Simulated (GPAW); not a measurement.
# Deformation density of PtB

PtB in the hexagonal space group P6₃/mmc, a = 3.733 Å and c = 3.700 Å. Plotted is the PBE density from GPAW (a 550 eV cutoff and 7 × 7 × 6 k-points) minus the superposed densities of free spherical atoms, in a plane that holds the shortest B–B distance. The cell and the atoms were relaxed with PBE first. Red marks more electrons than in the free atoms, blue fewer; grey discs hide the 0.65 Å about each nucleus in or near the plane.

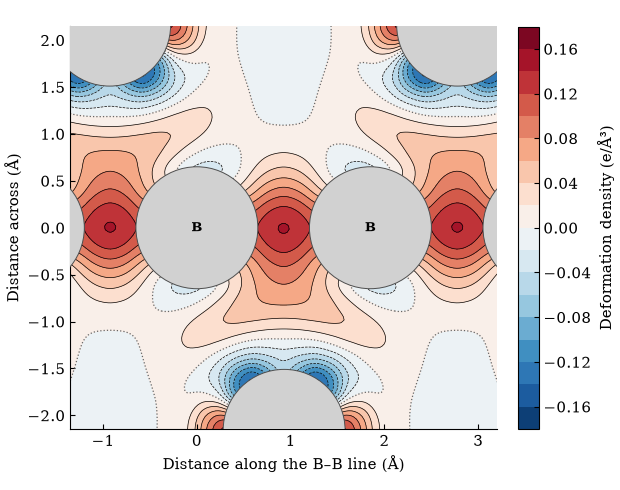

The two atoms are 1.85 Å apart, and the deformation density between them is highest about halfway, at 0.150 e/Å³. Such a ridge between two nuclei is what a covalent bond looks like: electrons are shared there. The run says nothing on whether this crystal structure is the stable one.

Values given without a source come from calculations.

Cost of the run (GPAW, SCF and density, PBE, BPt, 4 atoms, k-mesh 6×7×7, cutoff 550 eV): 20 s of wall time on 4 MPI ranks of Arm Neoverse N1, shared host.
